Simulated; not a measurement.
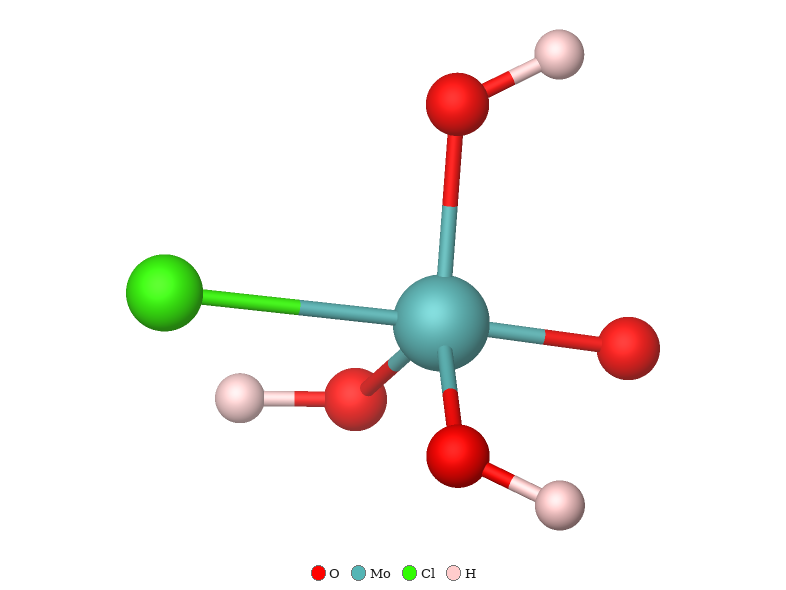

The picture shows the input geometry.

The calculation was set up as follows.

```yaml
crystal:
  periodic: [false, false, false]
  atoms:
    - {symbol: O, position_ang: [0.439150, -1.077768, 1.358186]}
    - {symbol: Mo, position_ang: [0.026312, -0.089610, 0.076786]}
    - {symbol: O, position_ang: [1.767150, 0.250775, -0.483829]}
    - {symbol: O, position_ang: [-0.977373, -1.430283, -0.741557]}
    - {symbol: O, position_ang: [-0.812936, 1.220233, 1.097281]}
    - {symbol: Cl, position_ang: [-0.654241, 1.224068, -1.836123]}
    - {symbol: H, position_ang: [2.486437, -0.137241, 0.026929]}
    - {symbol: H, position_ang: [-1.364877, -1.111758, -1.568881]}
    - {symbol: H, position_ang: [-0.821122, 1.105183, 2.054107]}
basis:
  gaussian: {orbitals: def2-SVP}
hamiltonian: {xc: {name: BLYP}}
md: {timestep: 1 fs, n_steps: 30, ensemble: nvt_langevin, temperature: 300, initial_velocities: maxwell_boltzmann, friction: 0.01, seed: 143}
```

It was started with:

```sh
dft run in.yaml --threads 4 --pin off --events-out ev --progress --plain --max-ram 11315MiB
```

Result (its end):

```
mean field -22608.35551377 eV, -830.8417406373 hartree, gradient 6.8e-6 eV, S^2 0.000000; 0 other end points of the search recorded, 0 dependent functions left out
the calculation of the forces begins
reference -22608.35593898 eV, -830.8417562634 hartree; 33, 33 occupied and 87, 87 virtual orbitals, 1244 factors
1244 factors; their error is unknown
mean field -22608.35551377 eV, -830.8417406373 hartree, gradient 1.1e-5 eV, S^2 0.000000; 1 other end points of the search recorded, 0 dependent functions left out
the calculation of the forces begins
reference -22608.35593898 eV, -830.8417562634 hartree; 33, 33 occupied and 87, 87 virtual orbitals, 1244 factors
md step    30: t =    30.00 fs  T =   245.9 K  F+E_penalty+E_count = -22608.35551377 eV  E_kin = 0.286110 eV  (37 SCF iters)
Total energy: -22608.35593898 eV, -830.8417562634 hartree
Atom 0 at     0.475593    -1.082729     1.362083 Å, force    -0.022988    -0.353159     0.490255 eV/Å
Atom 1 at     0.029908    -0.077190     0.071916 Å, force     0.255346     0.386897     0.395773 eV/Å
Atom 2 at     1.874066     0.141704    -0.463298 Å, force    -0.166399    -0.136824     0.656709 eV/Å
Atom 3 at    -0.958862    -1.533523    -0.720268 Å, force     1.344165    -0.327975     2.191176 eV/Å
Atom 4 at    -0.782708     1.251197     1.253231 Å, force     0.375355    -0.715907    -0.223594 eV/Å
Atom 5 at    -0.759686     1.232635    -1.849143 Å, force     0.158658    -0.134852     0.265578 eV/Å
Atom 6 at     2.524101    -0.239973     0.201514 Å, force    -0.628797     0.368336    -0.759267 eV/Å
Atom 7 at    -1.382998    -1.137931    -1.453827 Å, force    -1.337305     0.834223    -2.289597 eV/Å
Atom 8 at    -0.744850     1.058961     2.230694 Å, force     0.021965     0.079259    -0.727032 eV/Å
Dipole moment:     0.212586    -0.130510     0.489179 e Å
```

The calculation finished and met its thresholds.

The run behind this (9 atoms in its input) took 32 s of wall time on 4 threads of Intel Xeon 6975P-C. The host was shared, so the time is rough. The program was a development build.
